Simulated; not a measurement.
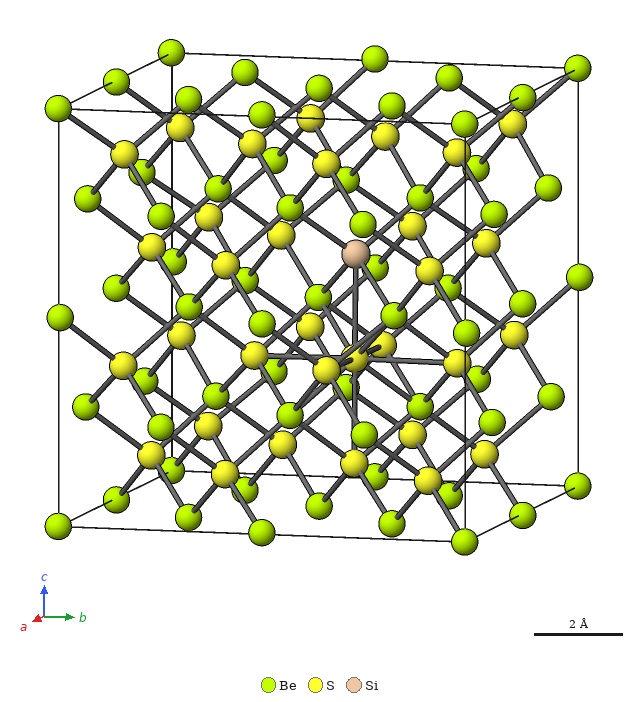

*The structure as given in the input (ball-and-stick view of the cell of the calculation, seen slightly off an axis).*

Geometry relaxation of Be₃₂S₃₂Si (part 1 of 2)

System: Be₃₂S₃₂Si (defect cell, 65 atoms in the cell).
Method: DFT, PBEsol, PAW, plane waves.

### Input
```yaml
crystal:
  lattice:
    - [9.675994, 0.000000, 0.000000]
    - [0.000000, 9.675994, 0.000000]
    - [0.000000, 0.000000, 9.675994]
  atoms:
    - { symbol: Be, position: [0.003106, 0.999418, 0.000730] }
    - { symbol: Be, position: [0.000704, 0.003413, 0.500265] }
    - { symbol: Be, position: [0.000396, 0.499539, 0.004029] }
    - { symbol: Be, position: [0.997989, 0.499447, 0.503416] }
    - { symbol: Be, position: [0.500279, 0.002485, 0.997123] }
    - { symbol: Be, position: [0.499824, 0.002001, 0.503524] }
    - { symbol: Be, position: [0.497762, 0.500640, 0.000352] }
    - { symbol: Be, position: [0.500541, 0.499420, 0.500240] }
    - { symbol: Be, position: [0.246723, 0.248328, 0.995375] }
    - { symbol: Be, position: [0.249321, 0.249580, 0.497562] }
    - { symbol: Be, position: [0.253192, 0.752627, 0.001870] }
    - { symbol: Be, position: [0.251811, 0.749502, 0.498482] }
    - { symbol: Be, position: [0.747559, 0.248846, 0.997508] }
    - { symbol: Be, position: [0.749450, 0.250884, 0.501429] }
    - { symbol: Be, position: [0.748319, 0.749505, 0.000910] }
    - { symbol: Be, position: [0.747175, 0.754338, 0.498870] }
    - { symbol: Be, position: [0.248309, 0.002086, 0.247613] }
    - { symbol: Be, position: [0.253114, 0.996562, 0.747474] }
    - { symbol: Be, position: [0.248882, 0.497867, 0.250704] }
    - { symbol: Be, position: [0.249535, 0.498201, 0.747438] }
    - { symbol: Be, position: [0.747978, 0.995945, 0.252412] }
    - { symbol: Be, position: [0.747309, 0.000583, 0.750586] }
    - { symbol: Be, position: [0.754495, 0.500561, 0.251770] }
    - { symbol: Be, position: [0.746366, 0.498491, 0.747263] }
    - { symbol: Be, position: [0.000866, 0.251351, 0.247146] }
    - { symbol: Be, position: [0.999290, 0.251428, 0.751752] }
    - { symbol: Be, position: [0.001969, 0.752059, 0.247235] }
    - { symbol: Be, position: [0.999604, 0.748264, 0.750768] }
    - { symbol: Be, position: [0.500858, 0.247303, 0.254554] }
    - { symbol: Be, position: [0.496163, 0.251666, 0.750411] }
    - { symbol: Be, position: [0.504472, 0.751222, 0.248663] }
    - { symbol: Be, position: [0.503870, 0.751088, 0.748100] }
    - { symbol: S, position: [0.123589, 0.123761, 0.127834] }
    - { symbol: S, position: [0.126826, 0.126213, 0.628256] }
    - { symbol: S, position: [0.126329, 0.627197, 0.125946] }
    - { symbol: S, position: [0.122626, 0.625990, 0.624741] }
    - { symbol: S, position: [0.628001, 0.124021, 0.125205] }
    - { symbol: S, position: [0.625340, 0.124647, 0.622869] }
    - { symbol: S, position: [0.624474, 0.622631, 0.123928] }
    - { symbol: S, position: [0.375453, 0.377256, 0.126394] }
    - { symbol: S, position: [0.374671, 0.373114, 0.627033] }
    - { symbol: S, position: [0.375097, 0.873477, 0.121993] }
    - { symbol: S, position: [0.373245, 0.877518, 0.626714] }
    - { symbol: S, position: [0.872771, 0.373466, 0.122422] }
    - { symbol: S, position: [0.876001, 0.376401, 0.622794] }
    - { symbol: S, position: [0.874946, 0.873653, 0.125499] }
    - { symbol: S, position: [0.876169, 0.877615, 0.627777] }
    - { symbol: S, position: [0.373047, 0.127150, 0.377789] }
    - { symbol: S, position: [0.373308, 0.124215, 0.874947] }
    - { symbol: S, position: [0.373939, 0.622490, 0.373228] }
    - { symbol: S, position: [0.374901, 0.629500, 0.873407] }
    - { symbol: S, position: [0.876351, 0.124072, 0.372774] }
    - { symbol: S, position: [0.875773, 0.126831, 0.878774] }
    - { symbol: S, position: [0.875689, 0.624040, 0.380346] }
    - { symbol: S, position: [0.874143, 0.623415, 0.874503] }
    - { symbol: S, position: [0.124127, 0.374741, 0.374761] }
    - { symbol: S, position: [0.123569, 0.375865, 0.873596] }
    - { symbol: S, position: [0.122333, 0.876360, 0.373524] }
    - { symbol: S, position: [0.125208, 0.873545, 0.878762] }
    - { symbol: S, position: [0.624945, 0.377145, 0.373271] }
    - { symbol: S, position: [0.626471, 0.372269, 0.879596] }
    - { symbol: S, position: [0.624640, 0.875730, 0.373244] }
    - { symbol: S, position: [0.626329, 0.875502, 0.877666] }
    - { symbol: S, position: [0.626052, 0.623912, 0.375611] }
    - { symbol: Si, position: [0.626602, 0.627073, 0.625192] }
  symmetry: { detect: false }
kpoints:
  mp_grid: { grid: [1, 1, 1], shift: [0.25, 0.25, 0.25] }
hamiltonian:
  xc: pbesol
scf:
  occupations: { method: fermi_dirac, width: 0.01 }
relax:
  f_tol: 0.03
  max_steps: 80
  escape_saddle: false
  adjacent_minimum: "off"
output:
  forces: true
  eigenvalues: true
  populations: true
```

Run as:
```bash
dft run in.yaml --threads 8 --pin off --max-ram 13300MiB --runs-dir r --events-out ev --progress --plain
```

### Log
```
Pseudopotentials: kind: paw
Functional definition: PBEsol
  exchange = pbesol_x
  correlation = pbesol_c
Crystal: 65 atoms, lattice volume = 905.914 Å³
Basis set: ecut = 420 eV, 17773 PW (Γ), exchange–correlation on 144×144×144 points (8 copies of the dense FFT grid, shifted against one another)
Bands: 195, of which v1, the nominal top of the filled ones, is band 130 counted from 1 (129 counted from 0)
Symmetry: 1 space group operations
k-points: 1
Non-local potential: Be, projectors of the file, l = 0: 2, l = 1: 2, l = 2: 1
Non-local potential: S, projectors of the file, l = 0: 2, l = 1: 2, l = 2: 2
Non-local potential: Si, projectors of the file, l = 0: 2, l = 1: 2, l = 2: 2
PAW form: soft (Blöchl's): semilocal exchange-correlation on the pseudo side does not see the compensation charge
PAW frozen core: Be, regenerated for the run's functional, and the local potential with it (the file was generated under x = pbe(κ = 0.804, μ = 0.2195149727645171), c = pbe(β = 0.06672455060314922))
PAW frozen core: S, regenerated for the run's functional, and the local potential with it (the file was generated under x = pbe(κ = 0.804, μ = 0.2195149727645171), c = pbe(β = 0.06672455060314922))
PAW frozen core: Si, regenerated for the run's functional, and the local potential with it (the file was generated under x = pbe(κ = 0.804, μ = 0.2195149727645171), c = pbe(β = 0.06672455060314922))
PAW one-centre angular grid: Be, 110 points (default); XC on 64 Gauss nodes
PAW one-centre angular grid: S, 110 points (default); XC on 64 Gauss nodes
PAW one-centre angular grid: Si, 110 points (default); XC on 64 Gauss nodes
Initial density: superposition of atomic densities (neutral atoms: chi_scale 0, normalization atom), corrected by the library's trained network
Initial wavefunctions: pseudopotential atomic-orbital guess
Functional: x = pbesol(κ = 0.804, μ = 0.12345679012345678), c = pbesol(β = 0.046)
SCF iter   1: F=—  HF=-31887.691534 eV  |F-HF|=—  |Δ(HF+E_count)|=         —  Δρ=6.28e-3  dr2=5.57e-1  ethr=1.77e-3  ⟨swp⟩=9.0  Hψ=996  notcnv=0  defer=41
preconditioner: auto → Resta (q_TF=auto, 2.216 Å⁻¹)  ε∞=4.3  [insulator: Δε(μ)=0.038 eV  Ē_g=10.977 eV  σ=0.010 eV  W_gap=0.74  n_scr=170 (ndim 8)  ℏωp=19.9 eV  f_vac=0.000  D(μ)=44.77/eV (n_scr^D=436)  ε∞_Penn≈4.3]
SCF iter   2: F=—  HF=-31887.652089 eV  |F-HF|=—  |Δ(HF+E_count)|=   3.94e-2  Δρ=8.00e-3  dr2=8.56e-1  ethr=2.14e-4  ⟨swp⟩=2.0  Hψ=232  notcnv=0  defer=57
SCF iter   3: F=—  HF=-31887.626654 eV  |F-HF|=—  |Δ(HF+E_count)|=   2.54e-2  Δρ=4.86e-3  dr2=3.68e-1  ethr=2.14e-4  ⟨swp⟩=1.0  Hψ=138  notcnv=0  defer=57
SCF iter   4: F=—  HF=-31887.613693 eV  |F-HF|=—  |Δ(HF+E_count)|=   1.30e-2  Δρ=3.39e-3  dr2=1.03e-1  ethr=1.42e-4  ⟨swp⟩=1.0  Hψ=138  notcnv=0  defer=57
SCF iter   5: F=—  HF=-31887.605929 eV  |F-HF|=—  |Δ(HF+E_count)|=   7.76e-3  Δρ=8.76e-4  dr2=1.14e-2  ethr=3.96e-5  ⟨swp⟩=2.0  Hψ=139  notcnv=0  defer=57
SCF iter   6: F=—  HF=-31887.605633 eV  |F-HF|=—  |Δ(HF+E_count)|=   2.95e-4  Δρ=4.76e-4  dr2=2.10e-3  ethr=4.38e-6  ⟨swp⟩=2.0  Hψ=198  notcnv=0  defer=57
SCF iter   7: F=—  HF=-31887.605669 eV  |F-HF|=—  |Δ(HF+E_count)|=   3.60e-5  Δρ=1.79e-4  dr2=7.25e-4  ethr=8.09e-7  ⟨swp⟩=1.0  Hψ=138  notcnv=0  defer=57
SCF iter   8: F=—  HF=-31887.605668 eV  |F-HF|=—  |Δ(HF+E_count)|=   1.10e-6  Δρ=6.94e-5  dr2=1.26e-4  ethr=2.79e-7  ⟨swp⟩=1.0  Hψ=138  notcnv=0  defer=57
SCF iter   9: F=-31887.605663 eV  HF=-31887.605667 eV  |F-HF|=4.64e-6  |Δ(HF+E_count)|=   9.57e-7  Δρ=1.23e-5  dr2=5.12e-6  ethr=8.65e-9  ⟨swp⟩=13.0  Hψ=1102  notcnv=0
SCF 1 converged in 9 iterations: F = -31887.605663 eV  dr2 = 5.12e-6
  greatest PAW one-centre occupation: 0.899 electrons in one spin orbital (limit 2), on the S atom at site 63 (counted from 0), in its partial waves of l = 0
relax step   1: F+E_penalty+E_count = -31887.60566263 eV  Δ(F+E_penalty+E_count) = +0.000e0 eV  max|allowed force component| = 4.349e0 eV/Å  Δτ_max = 0.0000 Å  (9 SCF iters, dr2 threshold 2.25e-5 eV, accepted)
Initial density: handed on by an earlier stage of this run
Initial wavefunctions: those handed on with the density
iter 1 solved again at ethr=8.22e-4 eV; its pass at ethr=3.10e-3 eV (dr2=2.14e0 eV) is discarded
SCF iter   1: F=—  HF=-31890.697225 eV  |F-HF|=—  |Δ(HF+E_count)|=         —  Δρ=1.03e-2  dr2=2.15e0  ethr=8.22e-4  ⟨swp⟩=1.0  Hψ=713  notcnv=0  defer=56
preconditioner: auto → Resta (q_TF=auto, 2.216 Å⁻¹)  ε∞=4.3  [insulator: Δε(μ)=0.310 eV  Ē_g=11.011 eV  σ=0.010 eV  W_gap=1.00  n_scr=170 (ndim 8)  ℏωp=19.9 eV  f_vac=0.000  D(μ)=0.00/eV (n_scr^D=0)  ε∞_Penn≈4.3]
SCF iter   2: F=—  HF=-31890.344094 eV  |F-HF|=—  |Δ(HF+E_count)|=   3.53e-1  Δρ=5.11e-3  dr2=3.86e-1  ethr=8.22e-4  ⟨swp⟩=2.0  Hψ=150  notcnv=0  defer=56
SCF iter   3: F=—  HF=-31890.264245 eV  |F-HF|=—  |Δ(HF+E_count)|=   7.98e-2  Δρ=1.32e-3  dr2=1.64e-2  ethr=1.49e-4  ⟨swp⟩=3.0  Hψ=370  notcnv=0  defer=57
SCF iter   4: F=—  HF=-31890.263783 eV  |F-HF|=—  |Δ(HF+E_count)|=   4.61e-4  Δρ=9.00e-4  dr2=1.09e-2  ethr=6.31e-6  ⟨swp⟩=2.0  Hψ=276  notcnv=0  defer=57
SCF iter   5: F=—  HF=-31890.262423 eV  |F-HF|=—  |Δ(HF+E_count)|=   1.36e-3  Δρ=3.76e-4  dr2=1.95e-3  ethr=4.18e-6  ⟨swp⟩=2.0  Hψ=268  notcnv=0  defer=57
SCF iter   6: F=—  HF=-31890.262366 eV  |F-HF|=—  |Δ(HF+E_count)|=   5.74e-5  Δρ=2.30e-4  dr2=5.65e-4  ethr=7.52e-7  ⟨swp⟩=2.0  Hψ=268  notcnv=0  defer=57
SCF iter   7: F=-31890.262291 eV  HF=-31890.262328 eV  |F-HF|=3.66e-5  |Δ(HF+E_count)|=   3.80e-5  Δρ=7.44e-5  dr2=6.25e-5  ethr=3.85e-8  ⟨swp⟩=12.0  Hψ=1009  notcnv=0
SCF 2 converged in 7 iterations: F = -31890.262291 eV  dr2 = 6.25e-5
relax step   2: F+E_penalty+E_count = -31890.26229125 eV  Δ(F+E_penalty+E_count) = -2.657e0 eV  max|allowed force component| = 3.791e0 eV/Å  Δτ_max = 0.1621 Å  (7 SCF iters, dr2 threshold 1.00e-4 eV, accepted)
preconditioner: auto → Resta (q_TF=auto, 2.216 Å⁻¹)  ε∞=4.3  [insulator: Δε(μ)=0.464 eV  Ē_g=11.007 eV  σ=0.010 eV  W_gap=1.00  n_scr=170 (ndim 8)  ℏωp=19.9 eV  f_vac=0.000  D(μ)=0.00/eV (n_scr^D=0)  ε∞_Penn≈4.3]
relax step   3: F+E_penalty+E_count = -31891.36594227 eV  Δ(F+E_penalty+E_count) = -1.104e0 eV  max|allowed force component| = 3.186e0 eV/Å  Δτ_max = 0.2000 Å  (6 SCF iters, dr2 threshold 1.00e-4 eV, accepted)
preconditioner: auto → Resta (q_TF=auto, 2.216 Å⁻¹)  ε∞=4.3  [insulator: Δε(μ)=0.560 eV  Ē_g=11.013 eV  σ=0.010 eV  W_gap=1.00  n_scr=170 (ndim 8)  ℏωp=19.9 eV  f_vac=0.000  D(μ)=0.00/eV (n_scr^D=0)  ε∞_Penn≈4.3]
relax step   4: F+E_penalty+E_count = -31892.12917177 eV  Δ(F+E_penalty+E_count) = -7.632e-1 eV  max|allowed force component| = 1.589e0 eV/Å  Δτ_max = 0.1947 Å  (5 SCF iters, dr2 threshold 1.00e-4 eV, accepted)
preconditioner: auto → Resta (q_TF=auto, 2.216 Å⁻¹)  ε∞=4.3  [insulator: Δε(μ)=0.728 eV  Ē_g=11.009 eV  σ=0.010 eV  W_gap=1.00  n_scr=170 (ndim 8)  ℏωp=19.9 eV  f_vac=0.000  D(μ)=0.00/eV (n_scr^D=0)  ε∞_Penn≈4.3]
relax step   5: F+E_penalty+E_count = -31892.57305544 eV  Δ(F+E_penalty+E_count) = -4.439e-1 eV  max|allowed force component| = 1.015e0 eV/Å  Δτ_max = 0.2000 Å  (5 SCF iters, dr2 threshold 1.00e-4 eV, accepted)
preconditioner: auto → Resta (q_TF=auto, 2.216 Å⁻¹)  ε∞=4.3  [insulator: Δε(μ)=0.919 eV  Ē_g=11.007 eV  σ=0.010 eV  W_gap=1.00  n_scr=170 (ndim 8)  ℏωp=19.9 eV  f_vac=0.000  D(μ)=0.00/eV (n_scr^D=0)  ε∞_Penn≈4.3]
relax step   6: F+E_penalty+E_count = -31892.89134500 eV  Δ(F+E_penalty+E_count) = -3.183e-1 eV  max|allowed force component| = 2.835e-1 eV/Å  Δτ_max = 0.1962 Å  (4 SCF iters, dr2 threshold 1.00e-4 eV, accepted)
preconditioner: auto → Resta (q_TF=auto, 2.216 Å⁻¹)  ε∞=4.3  [insulator: Δε(μ)=0.912 eV  Ē_g=11.007 eV  σ=0.010 eV  W_gap=1.00  n_scr=170 (ndim 8)  ℏωp=19.9 eV  f_vac=0.000  D(μ)=0.00/eV (n_scr^D=0)  ε∞_Penn≈4.3]
relax step   7: F+E_penalty+E_count = -31893.05779997 eV  Δ(F+E_penalty+E_count) = -1.665e-1 eV  max|allowed force component| = 3.162e-1 eV/Å  Δτ_max = 0.1944 Å  (5 SCF iters, dr2 threshold 6.27e-6 eV, accepted)
preconditioner: auto → Resta (q_TF=auto, 2.216 Å⁻¹)  ε∞=4.3  [insulator: Δε(μ)=0.958 eV  Ē_g=11.010 eV  σ=0.010 eV  W_gap=1.00  n_scr=170 (ndim 8)  ℏωp=19.9 eV  f_vac=0.000  D(μ)=0.00/eV (n_scr^D=0)  ε∞_Penn≈4.3]
relax step   8: F+E_penalty+E_count = -31893.18191619 eV  Δ(F+E_penalty+E_count) = -1.241e-1 eV  max|allowed force component| = 3.039e-1 eV/Å  Δτ_max = 0.2000 Å  (5 SCF iters, dr2 threshold 7.80e-6 eV, accepted)
preconditioner: auto → Resta (q_TF=auto, 2.216 Å⁻¹)  ε∞=4.3  [insulator: Δε(μ)=1.117 eV  Ē_g=11.013 eV  σ=0.010 eV  W_gap=1.00  n_scr=170 (ndim 8)  ℏωp=19.9 eV  f_vac=0.000  D(μ)=0.00/eV (n_scr^D=0)  ε∞_Penn≈4.3]
relax step   9: F+E_penalty+E_count = -31893.29484899 eV  Δ(F+E_penalty+E_count) = -1.129e-1 eV  max|allowed force component| = 3.927e-1 eV/Å  Δτ_max = 0.1952 Å  (4 SCF iters, dr2 threshold 8.53e-5 eV, accepted)
preconditioner: auto → Resta (q_TF=auto, 2.216 Å⁻¹)  ε∞=4.3  [insulator: Δε(μ)=1.198 eV  Ē_g=11.019 eV  σ=0.010 eV  W_gap=1.00  n_scr=170 (ndim 8)  ℏωp=19.9 eV  f_vac=0.000  D(μ)=0.00/eV (n_scr^D=0)  ε∞_Penn≈4.3]
relax step  10: F+E_penalty+E_count = -31893.32170879 eV  Δ(F+E_penalty+E_count) = -2.686e-2 eV  max|allowed force component| = 2.830e-1 eV/Å  Δτ_max = 0.2000 Å  (5 SCF iters, dr2 threshold 1.00e-4 eV, accepted)
preconditioner: auto → Resta (q_TF=auto, 2.216 Å⁻¹)  ε∞=4.3  [insulator: Δε(μ)=1.294 eV  Ē_g=11.024 eV  σ=0.010 eV  W_gap=1.00  n_scr=170 (ndim 8)  ℏωp=19.9 eV  f_vac=0.000  D(μ)=0.00/eV (n_scr^D=0)  ε∞_Penn≈4.3]
relax step  11: F+E_penalty+E_count = -31893.34463661 eV  Δ(F+E_penalty+E_count) = -2.293e-2 eV  max|allowed force component| = 2.456e-1 eV/Å  Δτ_max = 0.0748 Å  (4 SCF iters, dr2 threshold 4.16e-5 eV, accepted)
preconditioner: auto → Resta (q_TF=auto, 2.216 Å⁻¹)  ε∞=4.3  [insulator: Δε(μ)=1.255 eV  Ē_g=11.020 eV  σ=0.010 eV  W_gap=1.00  n_scr=170 (ndim 8)  ℏωp=19.9 eV  f_vac=0.000  D(μ)=0.00/eV (n_scr^D=0)  ε∞_Penn≈4.3]
SCF iter   2: F=—  HF=-31893.354135 eV  |F-HF|=—  |Δ(HF+E_count)|=   2.49e-3  Δρ=6.87e-4  dr2=2.93e-3  ethr=5.03e-6  ⟨swp⟩=2.0  Hψ=232  notcnv=0  defer=61
SCF iter   3: F=—  HF=-31893.353518 eV  |F-HF|=—  |Δ(HF+E_count)|=   6.17e-4  Δρ=9.20e-5  dr2=6.73e-5  ethr=1.13e-6  ⟨swp⟩=2.0  Hψ=232  notcnv=0  defer=61
SCF iter   4: F=-31893.353511 eV  HF=-31893.353511 eV  |F-HF|=5.49e-7  |Δ(HF+E_count)|=   6.60e-6  Δρ=1.92e-5  dr2=3.41e-6  ethr=1.21e-8  ⟨swp⟩=12.0  Hψ=1071  notcnv=0
SCF 12 converged in 4 iterations: F = -31893.353511 eV  dr2 = 3.41e-6
  greatest PAW one-centre occupation: 0.868 electrons in one spin orbital (limit 2), on the S atom at site 63 (counted from 0), in its partial waves of l = 0
relax step  12: F+E_penalty+E_count = -31893.35351053 eV  Δ(F+E_penalty+E_count) = -8.874e-3 eV  max|allowed force component| = 1.118e-1 eV/Å  Δτ_max = 0.0356 Å  (4 SCF iters, dr2 threshold 3.13e-5 eV, accepted)
SCF iter   1: F=—  HF=-31893.356968 eV  |F-HF|=—  |Δ(HF+E_count)|=         —  Δρ=1.39e-3  dr2=2.05e-2  ethr=4.63e-5  ⟨swp⟩=4.0  Hψ=374  notcnv=0  defer=61
preconditioner: auto → Resta (q_TF=auto, 2.216 Å⁻¹)  ε∞=4.3  [insulator: Δε(μ)=1.296 eV  Ē_g=11.020 eV  σ=0.010 eV  W_gap=1.00  n_scr=170 (ndim 8)  ℏωp=19.9 eV  f_vac=0.000  D(μ)=0.00/eV (n_scr^D=0)  ε∞_Penn≈4.3]
SCF iter   2: F=—  HF=-31893.352681 eV  |F-HF|=—  |Δ(HF+E_count)|=   4.29e-3  Δρ=6.75e-4  dr2=3.61e-3  ethr=7.88e-6  ⟨swp⟩=3.0  Hψ=232  notcnv=0  defer=61
SCF iter   3: F=—  HF=-31893.351844 eV  |F-HF|=—  |Δ(HF+E_count)|=   8.37e-4  Δρ=1.18e-4  dr2=1.04e-4  ethr=1.39e-6  ⟨swp⟩=2.0  Hψ=233  notcnv=0  defer=61
SCF iter   4: F=—  HF=-31893.351751 eV  |F-HF|=—  |Δ(HF+E_count)|=   9.34e-5  Δρ=2.26e-5  dr2=5.33e-6  ethr=4.01e-8  ⟨swp⟩=2.0  Hψ=232  notcnv=0  defer=61
SCF iter   5: F=-31893.351751 eV  HF=-31893.351751 eV  |F-HF|=1.75e-8  |Δ(HF+E_count)|=   4.11e-8  Δρ=5.11e-6  dr2=3.16e-7  ethr=9.97e-10  ⟨swp⟩=12.0  Hψ=1079  notcnv=0
SCF 13 converged in 5 iterations: F = -31893.351751 eV  dr2 = 3.16e-7
relax step  13: F+E_penalty+E_count = -31893.35175115 eV  Δ(F+E_penalty+E_count) = +1.759e-3 eV  max|allowed force component| = 9.486e-2 eV/Å  Δτ_max = 0.0509 Å  (5 SCF iters, dr2 threshold 2.59e-6 eV, rejected (line search))
SCF iter   1: F=—  HF=-31893.358772 eV  |F-HF|=—  |Δ(HF+E_count)|=         —  Δρ=9.83e-4  dr2=1.08e-2  ethr=3.78e-5  ⟨swp⟩=4.0  Hψ=374  notcnv=0  defer=61
preconditioner: auto → Resta (q_TF=auto, 2.216 Å⁻¹)  ε∞=4.3  [insulator: Δε(μ)=1.258 eV  Ē_g=11.019 eV  σ=0.010 eV  W_gap=1.00  n_scr=170 (ndim 8)  ℏωp=19.9 eV  f_vac=0.000  D(μ)=0.00/eV (n_scr^D=0)  ε∞_Penn≈4.3]
SCF iter   2: F=—  HF=-31893.356438 eV  |F-HF|=—  |Δ(HF+E_count)|=   2.33e-3  Δρ=4.65e-4  dr2=1.79e-3  ethr=4.17e-6  ⟨swp⟩=3.0  Hψ=325  notcnv=0  defer=61
SCF iter   3: F=—  HF=-31893.356069 eV  |F-HF|=—  |Δ(HF+E_count)|=   3.69e-4  Δρ=8.75e-5  dr2=5.48e-5  ethr=6.88e-7  ⟨swp⟩=2.0  Hψ=233  notcnv=0  defer=61
SCF iter   4: F=—  HF=-31893.355967 eV  |F-HF|=—  |Δ(HF+E_count)|=   1.02e-4  Δρ=1.47e-5  dr2=2.62e-6  ethr=2.11e-8  ⟨swp⟩=2.0  Hψ=232  notcnv=0  defer=61
SCF iter   5: F=—  HF=-31893.355967 eV  |F-HF|=—  |Δ(HF+E_count)|=   3.70e-8  Δρ=3.39e-6  dr2=1.69e-7  ethr=1.01e-9  ⟨swp⟩=2.0  Hψ=233  notcnv=0  defer=61
SCF iter   6: F=-31893.355967 eV  HF=-31893.355967 eV  |F-HF|=6.44e-10  |Δ(HF+E_count)|=   1.87e-8  Δρ=9.68e-7  dr2=1.29e-8  ethr=3.85e-11  ⟨swp⟩=12.0  Hψ=1046  notcnv=0
SCF 14 converged in 6 iterations: F = -31893.355967 eV  dr2 = 1.29e-8
relax step  14: F+E_penalty+E_count = -31893.35596689 eV  Δ(F+E_penalty+E_count) = -2.456e-3 eV  max|allowed force component| = 1.609e-2 eV/Å  Δτ_max = 0.0166 Å  (6 SCF iters, accepted)
```

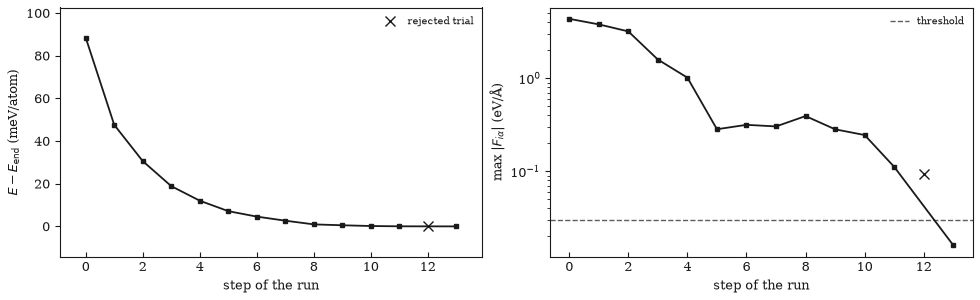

*Progress of the relaxation, step by step (the first geometry is step 0 here and step 1 in the log).*

Time and hardware: the PBEsol relaxation behind this (65 atoms in its input) took 75 s of wall time on 8 threads of Arm Neoverse V2. The host was shared, so the time is rough. The program was a development build.
